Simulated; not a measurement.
# C2H6Zn: the cost of one run

Method: PBE0-D4/def2-TZVP structures, single points in def2-TZVPP, no counterpoise correction; program: unnamed code, Gaussian basis.

Levels: SPW92, PBE-D4, BLYP-D4, r2SCAN-D4, B97M-V, PBE0-D4, B3LYP-D4, r2SCAN0-D4, BHLYP-D4, CAM-B3LYP-D4, wB97X-V, wB97M-V, B2PLYP, PBE-QIDH, RPA on PBE, Hartree-Fock, MP2, CCSD, CCSD(T).

Correlated methods freeze the cores. The 3s and 3p shells of Cu and Zn are frozen; filled d shells are correlated. B3LYP uses VWN-RPA correlation. B2PLYP carries no dispersion term here.

94 further runs of the same task are left out: 94 set aside as unsound or not needed.

## (1) The system as given

The complex: 25 atoms, charge 0, spin multiplicity 1.

Atoms are counted from 1 here; the program's logs count them from 0.

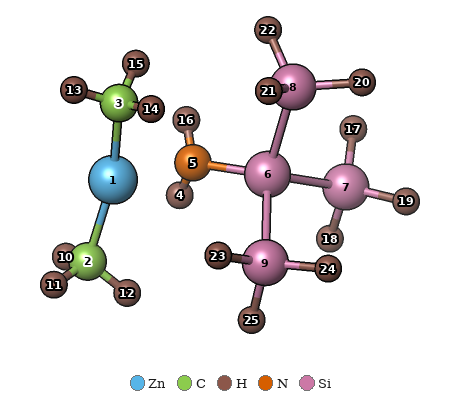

Start geometry, drawn with zinc blue, carbon green, hydrogen brown, nitrogen orange, silicon pink; atoms are numbered from 1 in the order of the file.

Geometry (Å):

```
Zn   -1.39188    0.49977   -1.76421
C    -3.13696    0.70447   -0.87799
C     0.12736    0.67766   -2.99650
H    -1.45461   -1.45447    0.18614
N    -0.57333   -1.18702   -0.23568
Si    0.61052   -0.48368    0.87732
Si    1.01332   -1.83185    2.75483
Si    2.64259   -0.21850   -0.26067
Si   -0.15193    1.61094    1.59591
H    -3.73784   -0.20517   -0.98854
H    -3.72136    1.52913   -1.29344
H    -3.03118    0.89270    0.19582
H    -0.20429    0.94485   -4.00374
H     0.81219    1.46468   -2.66634
H     0.70708   -0.24719   -3.07705
H    -0.22611   -1.96552   -0.78241
H     1.63559   -3.12275    2.34811
H    -0.26128   -2.13391    3.46456
H     1.93126   -1.13286    3.69459
H     3.73507   -0.25916    0.74988
H     2.72249    1.06436   -1.00257
H     2.83016   -1.35218   -1.20789
H    -0.36228    2.52524    0.44159
H     0.90248    2.18032    2.47923
H    -1.41745    1.50031    2.36933
```

Its parts: C₂H₆Zn holds atoms 1, 2, 3, 10, 11, 12, 13, 14, 15; Si₄NH₁₁ holds atoms 4, 5, 6, 7, 8, 9, 16, 17, 18, 19, 20, 21, 22, 23, 24, 25. Each part counts its atoms afresh in its own runs.

## (2) Relaxing C₂H₆Zn alone

relax-a/in.yaml reads:

```yaml
crystal:
  periodic: [false, false, false]
  atoms:
    - {symbol: Zn, position_ang: [-1.391876, 0.499774, -1.764208]}
    - {symbol: C, position_ang: [-3.136959, 0.704475, -0.877988]}
    - {symbol: C, position_ang: [0.127361, 0.677663, -2.996502]}
    - {symbol: H, position_ang: [-3.737841, -0.205166, -0.988544]}
    - {symbol: H, position_ang: [-3.721364, 1.529131, -1.293440]}
    - {symbol: H, position_ang: [-3.031179, 0.892700, 0.195824]}
    - {symbol: H, position_ang: [-0.204287, 0.944852, -4.003741]}
    - {symbol: H, position_ang: [0.812191, 1.464680, -2.666335]}
    - {symbol: H, position_ang: [0.707077, -0.247189, -3.077052]}
basis:
  gaussian: {orbitals: def2-TZVP}
hamiltonian: {xc: pbe0, dispersion: d4}
relax: {f_tol: 0.005, max_steps: 200}
```

Run with:

```bash
dft run in.yaml --threads 11 --pin off --events-out ev --progress --plain --max-ram 174080MiB --backend cpu
```

**Question.** How long does this run take on 11 threads of AMD EPYC 7R13, shared host?

About 6.5 s.
